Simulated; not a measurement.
# CH4FNO2Si: molecular dynamics

The plan is to follow the molecule's vibrations and see whether its bonds hold. The start is relaxed first. Runs: 132 steps of 0.25 fs at constant energy, with velocities drawn for 100 K; 217 steps of 0.25 fs under a Langevin thermostat at 1500 K. SMILES of the start: NC1(F)O[SiH2]O1.

All numbers below are computed with an electronic-structure code (UKS B3LYP/STO-3G).

### 1 Starting point

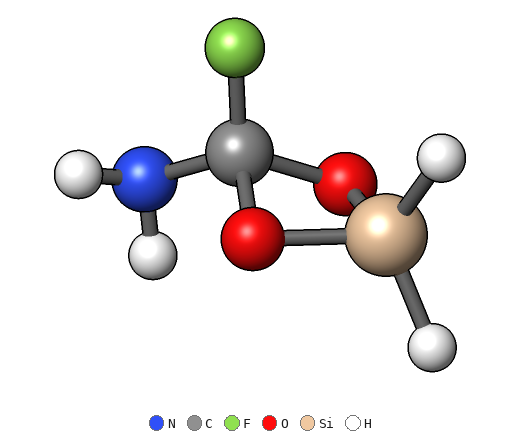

The starting structure, seen from a chosen angle (nitrogen blue, carbon grey, fluorine green, oxygen red, silicon light orange, hydrogen white).

Coordinates:

```xyz
10

N    -0.1377   -1.8463   -0.1938
C    -0.5164   -0.4072   -0.1463
F    -1.8751   -0.1991   -0.1896
O     0.3026    0.3711   -1.1265
Si    0.4946    1.5041    0.0025
O     0.1443    0.2368    0.9802
H     0.8461   -1.9213   -0.1513
H    -0.5304   -2.2600    0.5979
H    -0.5614    2.5609    0.0957
H     1.9167    1.9099    0.1341
```

### 2 Relaxing the start

File input.yaml:

```yaml
crystal:
  periodic: [false, false, false]
  atoms:
    - { symbol: "N", position_ang: [-0.1377, -1.8463, -0.1938] }
    - { symbol: C, position_ang: [-0.5164, -0.4072, -0.1463] }
    - { symbol: F, position_ang: [-1.8751, -0.1991, -0.1896] }
    - { symbol: O, position_ang: [0.3026, 0.3711, -1.1265] }
    - { symbol: Si, position_ang: [0.4946, 1.5041, 0.0025] }
    - { symbol: O, position_ang: [0.1443, 0.2368, 0.9802] }
    - { symbol: H, position_ang: [0.8461, -1.9213, -0.1513] }
    - { symbol: H, position_ang: [-0.5304, -2.26, 0.5979] }
    - { symbol: H, position_ang: [-0.5614, 2.5609, 0.0957] }
    - { symbol: H, position_ang: [1.9167, 1.9099, 0.1341] }
magnetization:
  spin_polarized: true
basis:
  gaussian: { orbitals: STO-3G }
hamiltonian:
  xc: b3lyp
relax:
  f_tol: 0.02
  max_steps: 40
output:
  orbitals: {}
```

The run is started by

```console
dft run input.yaml --threads 1 --pin off --max-ram 2048MiB --backend cpu --events-out ev --progress --plain --runs-dir out
```

Standard output, shortened:

```text
Warning: RAYON_NUM_THREADS=1 ignored (pool sized by the plan → 1); use --threads N
[...]
Functional definition: B3LYP
[...]
568 factors; integrals over basis functions are off by at most 1.2e-5 eV
[...]
mean field -17058.97528763 eV, -626.9057788317 hartree, gradient 3.0e-5 eV, S^2 0.000000; 0 other end points of the search recorded, 0 dependent functions left out
[...]
reference -17058.97546079 eV, -626.9057851953 hartree; 28, 28 occupied and 10, 10 virtual orbitals, 568 factors
relax step   1: F+E_penalty+E_count = -17058.97528763 eV  Δ(F+E_penalty+E_count) = +0.000e0 eV  max|allowed force component| = 5.794e0 eV/Å  Δτ_max = 0.0000 Å  (24 SCF iters, accepted)
[...]
relax step   3: F+E_penalty+E_count = -17060.29430751 eV  Δ(F+E_penalty+E_count) = -1.821e-1 eV  max|allowed force component| = 7.736e-1 eV/Å  Δτ_max = 0.1028 Å  (27 SCF iters, accepted)
[...]
relax step   5: F+E_penalty+E_count = -17060.32402359 eV  Δ(F+E_penalty+E_count) = -1.526e-2 eV  max|allowed force component| = 1.735e-1 eV/Å  Δτ_max = 0.0614 Å  (28 SCF iters, accepted)
[...]
relax step   7: F+E_penalty+E_count = -17060.33095834 eV  Δ(F+E_penalty+E_count) = -3.009e-3 eV  max|allowed force component| = 7.015e-2 eV/Å  Δτ_max = 0.0637 Å  (28 SCF iters, accepted)
[...]
relax step   9: F+E_penalty+E_count = -17060.33159864 eV  Δ(F+E_penalty+E_count) = -1.569e-4 eV  max|allowed force component| = 3.010e-2 eV/Å  Δτ_max = 0.0186 Å  (29 SCF iters, accepted)
[...]
relax step  11: F+E_penalty+E_count = -17060.33171946 eV  Δ(F+E_penalty+E_count) = -4.353e-5 eV  max|allowed force component| = 7.735e-3 eV/Å  Δτ_max = 0.0033 Å  (22 SCF iters, accepted)
568 factors; integrals over basis functions are off by at most 2.7e-5 eV
[...]
mean field -17060.33171946 eV, -626.9556267819 hartree, gradient 1.6e-5 eV, S^2 0.000000; 1 other end points of the search recorded, 0 dependent functions left out
[...]
reference -17060.33189005 eV, -626.9556330509 hartree; 28, 28 occupied and 10, 10 virtual orbitals, 568 factors
Total energy: -17060.33189005 eV, -626.9556330509 hartree
Atom 0 at    -0.027621    -1.849289    -0.283323 Å, force     0.000405    -0.001479     0.005162 eV/Å
Atom 1 at    -0.552614    -0.430821    -0.138271 Å, force     0.004161    -0.001717     0.007735 eV/Å
Atom 2 at    -1.944416    -0.504929    -0.163557 Å, force    -0.002457    -0.001484    -0.002143 eV/Å
Atom 3 at    -0.024127     0.451685    -1.213998 Å, force     0.001065     0.002475    -0.006964 eV/Å
Atom 4 at     0.512215     1.561062     0.024668 Å, force    -0.002904    -0.005369     0.006685 eV/Å
Atom 5 at    -0.087766     0.310566     1.084328 Å, force     0.001429    -0.000569    -0.000407 eV/Å
Atom 6 at     0.974615    -1.815279     0.061856 Å, force    -0.006738    -0.000007    -0.001318 eV/Å
Atom 7 at    -0.529415    -2.405787     0.468229 Å, force     0.003790     0.004285    -0.004691 eV/Å
Atom 8 at    -0.181948     2.836230     0.083498 Å, force     0.001436     0.002069    -0.002192 eV/Å
Atom 9 at     1.944378     1.795464     0.079471 Å, force    -0.000186     0.001797    -0.001868 eV/Å
Dipole moment:     0.288676     0.275792     0.330950 e Å
```

Wall time 56 s (1 thread of an x86-64 CPU, shared host); peak memory 0.22 GiB.

Relaxation path:

| step | energy from step 1 (eV) | largest force component (eV/Å) |
| --- | --- | --- |
| 1 | 0.0000 | 5.7940 |
| 2 | -1.1369 | 3.2288 |
| 3 | -1.3190 | 0.7736 |
| 4 | -1.3335 | 0.6825 |
| 5 | -1.3487 | 0.1735 |
| 6 | -1.3527 | 0.0994 |
| 7 | -1.3557 | 0.0702 |
| 8 | -1.3562 | 0.0220 |
| 9 | -1.3563 | 0.0301 |
| 10 | -1.3564 | 0.0273 |
| 11 | -1.3564 | 0.0077 |

Step 1 is the start.

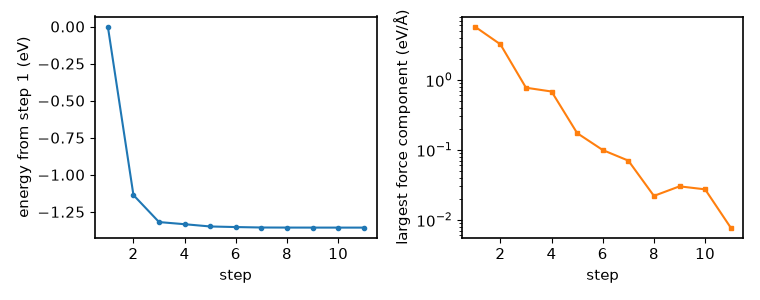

How energy and force went from step to step.

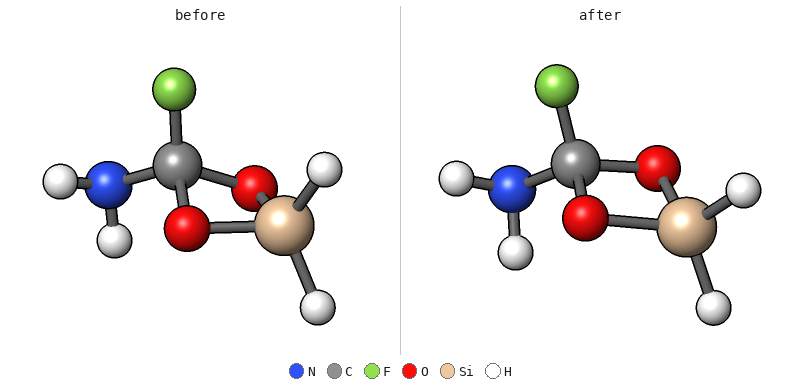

The structure before (left) and after (right), drawn at the same scale.

After: Bond lengths: N1–C2 1.519 Å, C2–F3 1.394 Å, C2–O4 1.488 Å, O4–Si5 1.747 Å, C2–O6 1.503 Å, Si5–O6 1.745 Å, N1–H7 1.061 Å, N1–H8 1.061 Å, Si5–H9 1.453 Å, Si5–H10 1.452 Å. Angles (14 of 17 angles, heavy atoms first): N1–C2–F3 107.1°, N1–C2–O4 111.2°, N1–C2–O6 115.5°, F3–C2–O4 111.9°, F3–C2–O6 110.5°, O4–C2–O6 100.7°, C2–O4–Si5 88.5°, O4–Si5–O6 82.5°, C2–O6–Si5 88.0°, C2–N1–H7 105.4°, C2–N1–H8 105.0°, O4–Si5–H9 116.1°, O4–Si5–H10 115.6°, O6–Si5–H9 116.1°.

Pairs that crossed the distance rule for bonds on the way: moved apart C2–Si5.

### 3 Run 1

132 steps of 0.25 fs at constant energy, with velocities drawn for 100 K, from the relaxed start.

File input.yaml:

```yaml
crystal:
  periodic: [false, false, false]
  atoms:
    - { symbol: "N", position_ang: [-0.027621, -1.849289, -0.283323] }
    - { symbol: C, position_ang: [-0.552614, -0.430821, -0.138271] }
    - { symbol: F, position_ang: [-1.944416, -0.504929, -0.163557] }
    - { symbol: O, position_ang: [-0.024127, 0.451685, -1.213998] }
    - { symbol: Si, position_ang: [0.512215, 1.561062, 0.024668] }
    - { symbol: O, position_ang: [-0.087766, 0.310566, 1.084328] }
    - { symbol: H, position_ang: [0.974615, -1.815279, 0.061856] }
    - { symbol: H, position_ang: [-0.529415, -2.405787, 0.468229] }
    - { symbol: H, position_ang: [-0.181948, 2.83623, 0.083498] }
    - { symbol: H, position_ang: [1.944378, 1.795464, 0.079471] }
magnetization:
  spin_polarized: true
basis:
  gaussian: { orbitals: STO-3G }
hamiltonian:
  xc: b3lyp
md:
  timestep: 0.25
  n_steps: 132
  ensemble: nve
  temperature: 100.0
  initial_velocities: maxwell_boltzmann
  seed: 818713
```

The run is started by

```console
dft run input.yaml --threads 1 --pin off --max-ram 2048MiB --backend cpu --events-out ev --progress --plain --runs-dir out
```

Standard output, shortened:

```text
Warning: RAYON_NUM_THREADS=1 ignored (pool sized by the plan → 1); use --threads N
[...]
[... 1 set-up line as earlier in the session ...]
[...]
565 factors; integrals over basis functions are off by at most 1.0e-5 eV
[...]
mean field -17060.33172810 eV, -626.9556270996 hartree, gradient 3.9e-5 eV, S^2 0.000000; 0 other end points of the search recorded, 0 dependent functions left out
[...]
reference -17060.33190085 eV, -626.9556334479 hartree; 28, 28 occupied and 10, 10 virtual orbitals, 565 factors
md step     0: t =     0.00 fs  T =   100.0 K  F+E_penalty+E_count = -17060.33172810 eV  E_kin = 0.103408 eV  conserved = -17060.22832010 eV  (25 SCF iters)
[...]
md step    16: t =     4.00 fs  T =    65.5 K  F+E_penalty+E_count = -17060.29599311 eV  E_kin = 0.067725 eV  conserved = -17060.22826828 eV  (21 SCF iters)
[...]
md step    32: t =     8.00 fs  T =    39.4 K  F+E_penalty+E_count = -17060.26895958 eV  E_kin = 0.040699 eV  conserved = -17060.22826057 eV  (22 SCF iters)
[...]
md step    48: t =    12.00 fs  T =    44.3 K  F+E_penalty+E_count = -17060.27403478 eV  E_kin = 0.045763 eV  conserved = -17060.22827221 eV  (23 SCF iters)
[...]
md step    64: t =    16.00 fs  T =    57.2 K  F+E_penalty+E_count = -17060.28745328 eV  E_kin = 0.059200 eV  conserved = -17060.22825342 eV  (23 SCF iters)
md step    65: t =    16.25 fs  T =    58.8 K  F+E_penalty+E_count = -17060.28905566 eV  E_kin = 0.060800 eV  conserved = -17060.22825604 eV  (23 SCF iters)
```

### 4 The log goes on: dynamics from the start

Output, continued, shortened:

```text
md step    66: t =    16.50 fs  T =    60.6 K  F+E_penalty+E_count = -17060.29095360 eV  E_kin = 0.062693 eV  conserved = -17060.22826074 eV  (23 SCF iters)
[...]
md step    82: t =    20.50 fs  T =    62.1 K  F+E_penalty+E_count = -17060.29244790 eV  E_kin = 0.064173 eV  conserved = -17060.22827460 eV  (23 SCF iters)
[...]
md step    98: t =    24.50 fs  T =    45.9 K  F+E_penalty+E_count = -17060.27577747 eV  E_kin = 0.047506 eV  conserved = -17060.22827160 eV  (23 SCF iters)
[...]
md step   114: t =    28.50 fs  T =    42.7 K  F+E_penalty+E_count = -17060.27243634 eV  E_kin = 0.044174 eV  conserved = -17060.22826230 eV  (22 SCF iters)
[...]
md step   130: t =    32.50 fs  T =    48.7 K  F+E_penalty+E_count = -17060.27859463 eV  E_kin = 0.050313 eV  conserved = -17060.22828191 eV  (22 SCF iters)
[...]
Atom 0 at    -0.024168    -1.850215    -0.284137 Å, force    -0.245689     0.309938     0.319298 eV/Å
Atom 1 at    -0.573293    -0.423658    -0.137127 Å, force     0.492439    -0.300146     0.167022 eV/Å
Atom 2 at    -1.944266    -0.493409    -0.170158 Å, force    -0.778964    -0.029084     0.029170 eV/Å
Atom 3 at    -0.024769     0.432346    -1.214235 Å, force     0.108605     0.454654     0.048972 eV/Å
Atom 4 at     0.519952     1.551633     0.025233 Å, force    -0.339187    -0.101755     0.191363 eV/Å
Atom 5 at    -0.114036     0.314149     1.097989 Å, force     0.068226     0.120836    -0.385095 eV/Å
Atom 6 at     1.018430    -1.656803    -0.297666 Å, force     0.206042    -0.379442     0.141820 eV/Å
Atom 7 at    -0.197057    -2.284319     0.681872 Å, force     0.232055     0.093091    -0.359247 eV/Å
Atom 8 at    -0.165494     2.845513     0.132493 Å, force     0.225762    -0.276467    -0.141838 eV/Å
Atom 9 at     1.958942     1.729431     0.069626 Å, force     0.030710     0.108374    -0.011464 eV/Å
Dipole moment:     0.375681     0.371078     0.274845 e Å
```

Run time: 9.3 min. Hardware: 1 thread of an x86-64 CPU, shared host; peak memory 0.21 GiB.

### 5 What the atoms did

The trajectory, every 10 steps (energies from step 0):

| time (fs) | T (K) | potential energy change (meV/atom) | total energy change (meV/atom) |
| --- | --- | --- | --- |
| 0.0 | 100 | 0.0 | 0.00 |
| 2.5 | 77 | 2.4 | 0.01 |
| 5.0 | 60 | 4.1 | 0.00 |
| 7.5 | 42 | 6.0 | 0.01 |
| 10.0 | 36 | 6.7 | 0.01 |
| 12.5 | 48 | 5.4 | 0.00 |
| 15.0 | 54 | 4.7 | 0.01 |
| 17.5 | 69 | 3.2 | 0.00 |
| 20.0 | 67 | 3.4 | 0.00 |
| 22.5 | 47 | 5.5 | 0.01 |
| 25.0 | 47 | 5.5 | 0.00 |
| 27.5 | 45 | 5.7 | 0.00 |
| 30.0 | 45 | 5.7 | 0.01 |
| 32.5 | 49 | 5.3 | 0.00 |
| 33.0 | 48 | 5.4 | 0.00 |

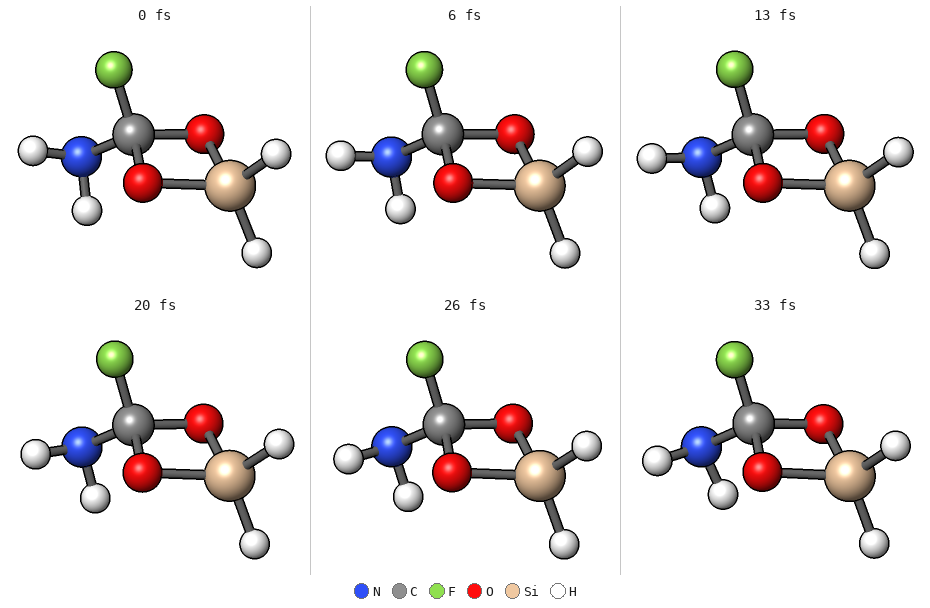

The system at six times, viewed from a chosen angle. Sticks join atoms within a bonding distance in each frame.

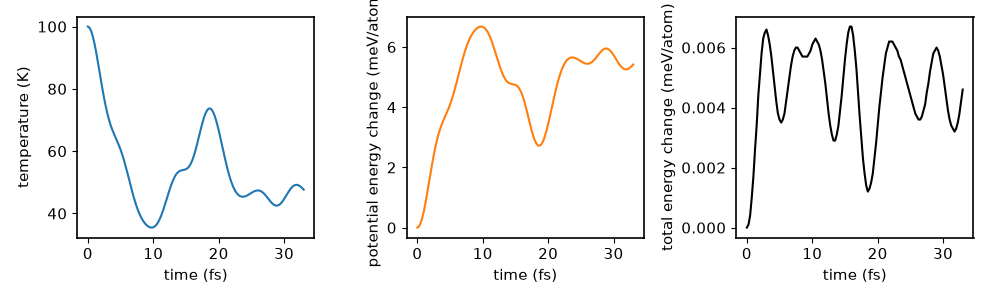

Time series of the run, each on its own scale.

### 6 Snapshots as a file

Extended XYZ, with forces in eV/Å:

```xyz
10
time_fs=4.0 T=65 dE=0.0357
N    -0.028   -1.845   -0.275    0.488   -0.342   -0.162
C    -0.560   -0.440   -0.138    0.445    0.394    0.240
F    -1.944   -0.499   -0.167   -0.249   -0.093    0.002
O    -0.025    0.460   -1.210   -0.147   -0.511   -0.170
Si    0.511    1.556    0.025    0.328   -0.309   -0.025
O    -0.086    0.315    1.084   -0.181   -0.212    0.126
H     1.002   -1.816   -0.008   -0.283    0.123   -0.115
H    -0.458   -2.466    0.469   -0.201    0.341   -0.003
H    -0.180    2.809    0.027   -0.205    0.535    0.095
H     1.945    1.775    0.090    0.005    0.073    0.011
10
time_fs=8.2 T=38 dE=0.0638
N    -0.024   -1.844   -0.269   -0.149   -0.011   -0.641
C    -0.562   -0.446   -0.136    0.478    0.484    0.140
F    -1.946   -0.494   -0.171   -0.215   -0.156    0.048
O    -0.027    0.464   -1.207   -0.184   -0.794   -0.242
Si    0.511    1.549    0.025   -0.100    0.846   -0.069
O    -0.086    0.318    1.085   -0.268   -0.326    0.236
H     1.008   -1.799   -0.095    0.319    0.026    0.118
H    -0.413   -2.479    0.475   -0.201    0.237    0.221
H    -0.199    2.842   -0.017    0.327   -0.389    0.177
H     1.945    1.765    0.104   -0.006    0.085    0.011
10
time_fs=12.5 T=48 dE=0.0542
N    -0.020   -1.843   -0.271    0.159    0.106   -0.512
C    -0.558   -0.444   -0.131    0.121    0.381   -0.089
F    -1.950   -0.491   -0.173    0.082   -0.185    0.116
O    -0.031    0.460   -1.207   -0.071   -0.665   -0.160
Si    0.511    1.547    0.025    0.163    0.514   -0.076
O    -0.089    0.317    1.088   -0.230   -0.227    0.221
H     1.036   -1.780   -0.164   -0.456   -0.164    0.232
H    -0.396   -2.448    0.512    0.192    0.235    0.093
H    -0.175    2.830   -0.031    0.067   -0.023    0.185
H     1.945    1.769    0.118   -0.027    0.028   -0.009
10
time_fs=16.5 T=61 dE=0.0408
N    -0.016   -1.842   -0.277   -0.858   -0.009   -0.243
C    -0.552   -0.437   -0.128   -0.300    0.123   -0.281
F    -1.952   -0.489   -0.175    0.372   -0.184    0.169
O    -0.035    0.449   -1.209    0.135   -0.214   -0.028
Si    0.512    1.548    0.025    0.388   -0.209   -0.038
O    -0.093    0.314    1.093   -0.111   -0.025    0.070
H     1.024   -1.782   -0.194    0.485    0.006    0.244
H    -0.357   -2.386    0.564    0.173    0.019    0.021
H    -0.142    2.818   -0.017   -0.323    0.533    0.127
H     1.941    1.776    0.131    0.038   -0.041   -0.040
10
time_fs=20.5 T=62 dE=0.0393
N    -0.019   -1.840   -0.287    0.345   -0.336    0.302
C    -0.550   -0.429   -0.128   -0.517   -0.084   -0.205
F    -1.952   -0.488   -0.176    0.408   -0.162    0.176
O    -0.038    0.437   -1.211    0.343    0.346    0.030
Si    0.514    1.548    0.024   -0.163    0.494    0.029
O    -0.099    0.311    1.099    0.018    0.166   -0.165
H     1.048   -1.783   -0.191   -0.495    0.208   -0.094
H    -0.294   -2.321    0.620   -0.088   -0.133   -0.052
H    -0.146    2.862    0.018    0.098   -0.417    0.060
H     1.943    1.778    0.137    0.051   -0.084   -0.081
10
time_fs=24.8 T=46 dE=0.0556
N    -0.021   -1.843   -0.293   -0.332   -0.353    0.843
C    -0.554   -0.421   -0.131   -0.406   -0.389   -0.072
F    -1.949   -0.489   -0.175    0.098   -0.107    0.145
O    -0.038    0.427   -1.212    0.451    0.787    0.040
Si    0.516    1.551    0.024   -0.096    0.041    0.140
O    -0.105    0.309    1.103    0.107    0.279   -0.411
H     1.028   -1.751   -0.202    0.385    0.235   -0.224
H    -0.241   -2.271    0.664   -0.193   -0.176   -0.319
H    -0.142    2.857    0.063    0.029   -0.251   -0.034
H     1.952    1.767    0.130   -0.044   -0.067   -0.109
10
time_fs=29.0 T=43 dE=0.0595
N    -0.024   -1.849   -0.290    0.438    0.431    0.177
C    -0.564   -0.419   -0.134    0.052   -0.488    0.069
F    -1.945   -0.491   -0.173   -0.455   -0.050    0.088
O    -0.033    0.426   -1.214    0.355    0.819    0.052
Si    0.518    1.554    0.024    0.144   -0.974    0.156
O    -0.110    0.310    1.103    0.113    0.260   -0.514
H     1.037   -1.687   -0.247   -0.344   -0.234   -0.053
H    -0.217   -2.255    0.670   -0.021   -0.345    0.167
H    -0.137    2.821    0.104   -0.292    0.548   -0.061
H     1.955    1.745    0.105    0.010    0.033   -0.080
10
time_fs=33.0 T=48 dE=0.0542
N    -0.024   -1.850   -0.284   -0.246    0.310    0.319
C    -0.573   -0.424   -0.137    0.492   -0.300    0.167
F    -1.944   -0.493   -0.170   -0.779   -0.029    0.029
O    -0.025    0.432   -1.214    0.109    0.455    0.049
Si    0.520    1.552    0.025   -0.339   -0.102    0.191
O    -0.114    0.314    1.098    0.068    0.121   -0.385
H     1.018   -1.657   -0.298    0.206   -0.379    0.142
H    -0.197   -2.284    0.682    0.232    0.093   -0.359
H    -0.166    2.845    0.133    0.226   -0.277   -0.142
H     1.959    1.729    0.070    0.031    0.108   -0.011
```

On run 1: The temperature starts at 100 K and averages 53 K in the second half, where it ranges from 43 to 74 K. About half is expected from a start at a minimum: kinetic energy passes into potential energy until both shares match. The total energy strays from its start by at most 0.01 meV/atom, 0.1 % of the mean kinetic energy, so a step of 0.25 fs is short enough over this time. No bond forms or breaks.

### 7 Run 2

217 steps of 0.25 fs under a Langevin thermostat at 1500 K, from the relaxed start. H is given a mass of 2.014 u.

input.yaml, as its differences from that of step 3:

```diff
@@ -21,6 +21,8 @@
   timestep: 0.25
-  n_steps: 132
-  ensemble: nve
-  temperature: 100.0
+  n_steps: 217
+  ensemble: nvt_langevin
+  temperature: 1500.0
   initial_velocities: maxwell_boltzmann
-  seed: 818713
+  seed: 916038
+  friction: 0.02
+  masses: [{ species: H, mass: 2.014 }]
```

The run is started by

```console
dft run input.yaml --threads 1 --pin off --max-ram 2048MiB --backend cpu --events-out ev --progress --plain --runs-dir out
```

Standard output, shortened:

```text
Warning: RAYON_NUM_THREADS=1 ignored (pool sized by the plan → 1); use --threads N
[...]
[... 1 set-up line as earlier in the session ...]
[...]
565 factors; integrals over basis functions are off by at most 1.0e-5 eV
[...]
mean field -17060.33172810 eV, -626.9556270996 hartree, gradient 3.9e-5 eV, S^2 0.000000; 0 other end points of the search recorded, 0 dependent functions left out
[...]
reference -17060.33190085 eV, -626.9556334479 hartree; 28, 28 occupied and 10, 10 virtual orbitals, 565 factors
md step     0: t =     0.00 fs  T =  1350.0 K  F+E_penalty+E_count = -17060.33172810 eV  E_kin = 1.745010 eV  (25 SCF iters)
[...]
md step    27: t =     6.75 fs  T =  1135.5 K  F+E_penalty+E_count = -17059.25394410 eV  E_kin = 1.467691 eV  (29 SCF iters)
[...]
md step    54: t =    13.50 fs  T =  1268.4 K  F+E_penalty+E_count = -17059.11541999 eV  E_kin = 1.639503 eV  (28 SCF iters)
[...]
md step    81: t =    20.25 fs  T =   899.6 K  F+E_penalty+E_count = -17058.59260704 eV  E_kin = 1.162802 eV  (23 SCF iters)
[...]
md step   107: t =    26.75 fs  T =  1305.1 K  F+E_penalty+E_count = -17058.77865577 eV  E_kin = 1.686955 eV  (30 SCF iters)
md step   108: t =    27.00 fs  T =  1245.8 K  F+E_penalty+E_count = -17058.74429814 eV  E_kin = 1.610355 eV  (31 SCF iters)
```

(Part 1 of 2 ends here.)
